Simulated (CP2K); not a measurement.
**MNDO run of NH2 (SMILES [NH2])**

What is the vertical doublet–quartet gap of NH2 at MNDO? 

The calculation is run with CP2K 2026.2.

4 further runs of the same task are left out: 2 that didn't finish, 2 set aside as unsound or not needed.

### 1 The system as given

The species is NH2 (3 atoms), meant as a doublet with charge 0. As SMILES, `[NH2]`. Geometry: relaxed at GFN2-xTB.

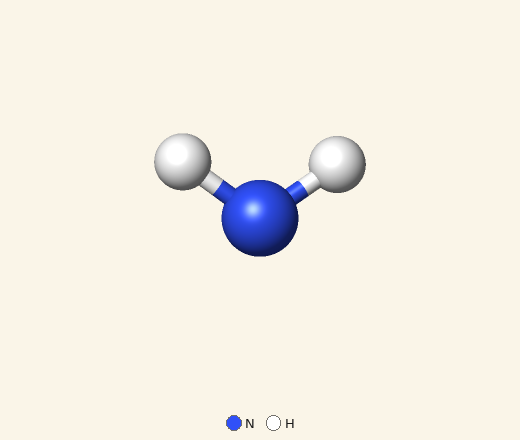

The structure, seen from a chosen angle (nitrogen blue, hydrogen white).

### 2 The energy at MNDO

molecule.inp reads:

```
&FORCE_EVAL
    METHOD Quickstep
    &DFT
        CHARGE 0
        MULTIPLICITY 2
        UKS T
        &QS
            METHOD MNDO
            EPS_DEFAULT 1.0E-10
            &SE
                &COULOMB
                    CUTOFF [angstrom] 50
                    RC_RANGE [angstrom] 0
                &END
                &EXCHANGE
                    CUTOFF [angstrom] 50
                    RC_RANGE [angstrom] 0
                &END
            &END
        &END
        &POISSON
            PERIODIC NONE
            POISSON_SOLVER ANALYTIC
        &END
        &SCF
            SCF_GUESS ATOMIC
            EPS_SCF 1.0E-06
            MAX_SCF 150
            &DIAGONALIZATION
                ALGORITHM STANDARD
            &END
            &MIXING
                METHOD DIRECT_P_MIXING
                ALPHA 0.4
            &END
        &END
        &PRINT
            &MOMENTS
                PERIODIC F
                REFERENCE COM
                MAX_MOMENT 1
            &END
            &MO ON
                ENERGIES T
                OCCUPATION_NUMBERS T
                NDIGITS 6
                &EACH
                    QS_SCF 0
                &END
                ADD_LAST NUMERIC
            &END
            &HIRSHFELD OFF
            &END
        &END
    &END
    &SUBSYS
        &CELL
            ABC [angstrom] 16.8 17.5 16.5
            PERIODIC NONE
        &END
        &COORD
            N      0.307180    -0.182210     0.151440
            H      0.155580     0.820260     0.174790
            H     -0.462760    -0.638040    -0.326220
        &END
        &TOPOLOGY
            &CENTER_COORDINATES
            &END
        &END
    &END
&END
&GLOBAL
    PROJECT molecule
    RUN_TYPE ENERGY
    PRINT_LEVEL MEDIUM
&END
```

On the command line:

```bash
OMP_NUM_THREADS=1 cp2k.psmp -i molecule.inp -o molecule.out
```

Log:

```text
CP2K| version string:                                       CP2K version 2026.2
[...]
 GLOBAL| Method name                                                        CP2K
[...]
 GLOBAL| Run type                                                         ENERGY
[...]
                             - Atoms:                                          3
[...]
                             - Spherical basis functions:                      6
[...]
 Number of electrons:                                                          4
[...]
     1 P_Mix/Diag. 0.40E+00    0.0     0.46569562        -6.7462567090 -6.75E+00
[...]
    15 DIIS/Diag.  0.13E-06    0.0     0.00000021        -8.6060989668 -6.13E-12
  *** SCF run converged in    15 steps ***
  Core-core repulsion energy [eV]:                            116.81469190873086
  Core Hamiltonian energy [eV]:                              -369.14830817789056
  Two-electron integral energy [eV]:                           36.29950755411531
  Electronic energy [eV]:                                    -350.99855440083292
  Total energy [eV]:                                         -234.18386249210207
  Atomic reference energy [eV]:                               235.79760915095909
  Heat of formation [kcal/mol]:                                37.21388496358883
[...]
 SE_DIPOLE| Moment [Debye]          1.25637326      -0.74545843       0.61935777
 SE_DIPOLE| Derivative [a.u.]       0.00000000       0.00000000       0.00000000
 ENERGY| Total FORCE_EVAL ( QS ) energy [hartree]             -8.606098966763057
[...]
```

Run time: 0.86 s. Hardware: 1 thread of Intel Xeon 6975P-C (Granite Rapids), shared host; peak memory 0.18 GiB.

### 3 The quartet at the same level

job.inp reads:

```
&FORCE_EVAL
  METHOD QS
  &DFT
    MULTIPLICITY 4
    SPIN_POLARIZED T
    &QS
      METHOD MNDO
      EPS_DEFAULT 1.0E-10
      &SE
        &COULOMB
          CUTOFF [angstrom] 50
          RC_RANGE [angstrom] 0
        &END COULOMB
        &EXCHANGE
          CUTOFF [angstrom] 50
          RC_RANGE [angstrom] 0
        &END EXCHANGE
      &END SE
    &END QS
    &POISSON
      PERIODIC NONE
      POISSON_SOLVER ANALYTIC
    &END POISSON
    &SCF
      SCF_GUESS ATOMIC
      EPS_SCF 1.0E-06
      MAX_SCF 80
      ADDED_MOS 8
      &DIAGONALIZATION
        ALGORITHM STANDARD
      &END DIAGONALIZATION
      &MIXING
        METHOD DIRECT_P_MIXING
        ALPHA 0.4
      &END MIXING
    &END SCF
    &PRINT
      &MOMENTS
        PERIODIC F
        REFERENCE COM
        MAX_MOMENT 1
      &END MOMENTS
      &MO ON
        ENERGIES T
        OCCUPATION_NUMBERS T
        NDIGITS 6
        &EACH
          QS_SCF 0
        &END EACH
        ADD_LAST NUMERIC
      &END MO
      &HIRSHFELD OFF
      &END HIRSHFELD
    &END PRINT
  &END DFT
  &SUBSYS
    &CELL
      ABC 16.8 17.5 16.5
      PERIODIC NONE
    &END CELL
    &COORD
      N      0.307180    -0.182210     0.151440
      H      0.155580     0.820260     0.174790
      H     -0.462760    -0.638040    -0.326220
    &END COORD
    &TOPOLOGY
      &CENTER_COORDINATES
      &END CENTER_COORDINATES
    &END TOPOLOGY
  &END SUBSYS
&END FORCE_EVAL

&GLOBAL
  PROJECT_NAME job
  RUN_TYPE ENERGY
  PRINT_LEVEL MEDIUM
&END GLOBAL
```

On the command line:

```bash
OMP_NUM_THREADS=1 cp2k.psmp -i job.inp -o job.out
```

Log:

```text
CP2K| version string:                                       CP2K version 2026.2
[...]
 GLOBAL| Method name                                                        CP2K
[...]
 GLOBAL| Run type                                                         ENERGY
[...]
 *** WARNING in qs_environment.F:2191 :: More ADDED_MOs requested for beta ***
 *** spin than available.                                                  ***
 *** WARNING in qs_environment.F:2210 :: More added MOs requested than     ***
 *** available. The full set of unoccupied MOs will be used. Use           ***
 *** 'ADDED_MOS -1' to always use all available MOs and to get rid of this ***
[...]
                             - Atoms:                                          3
[...]
                             - Spherical basis functions:                      6
[...]
 Number of electrons:                                                          5
[...]
     1 P_Mix/Diag. 0.40E+00    0.0     0.57047955        -6.7462567090 -6.75E+00
[...]
    13 DIIS/Diag.  0.50E-06    0.0     0.00000088        -8.3818749394 -1.03E-11
  *** SCF run converged in    13 steps ***
  Core-core repulsion energy [eV]:                            116.81469190873086
  Core Hamiltonian energy [eV]:                              -347.20509343579226
  Two-electron integral energy [eV]:                            4.61597022806649
  Electronic energy [eV]:                                    -344.89710832175905
  Total energy [eV]:                                         -228.08241641302817
  Atomic reference energy [eV]:                               235.79760915095909
  Heat of formation [kcal/mol]:                               177.91658526167367
[...]
 SE_DIPOLE| Moment [Debye]         -0.65977454       0.38857456      -0.32556226
 SE_DIPOLE| Derivative [a.u.]       0.00000000       0.00000000       0.00000000
 ENERGY| Total FORCE_EVAL ( QS ) energy [hartree]             -8.381874939376672
[...]
```

Wall time 0.88 s (1 thread of Intel Xeon 6975P-C (Granite Rapids), shared host); peak memory 0.18 GiB.

### 4 Outcome

Level: MNDO.

| quantity | value |
| --- | --- |
| doublet: total energy | -8.60610 Eh |
| doublet: dipole moment | 1.59 D |
| doublet: HOMO energy (highest over α and β) | -11.86 eV |
| doublet: heat of formation | 37.2 kcal/mol |
| quartet: total energy | -8.38187 Eh |
| quartet: dipole moment | 0.83 D |
| quartet: HOMO energy (highest over α and β) | -5.58 eV |
| quartet: LUMO energy (lowest over α and β) | -2.06 eV |
| quartet: heat of formation | 177.9 kcal/mol |
| vertical energy of the quartet above the doublet | 6.101 eV |

What this shows: At this shape the quartet lies 6.10 eV (589 kJ/mol) above the doublet.
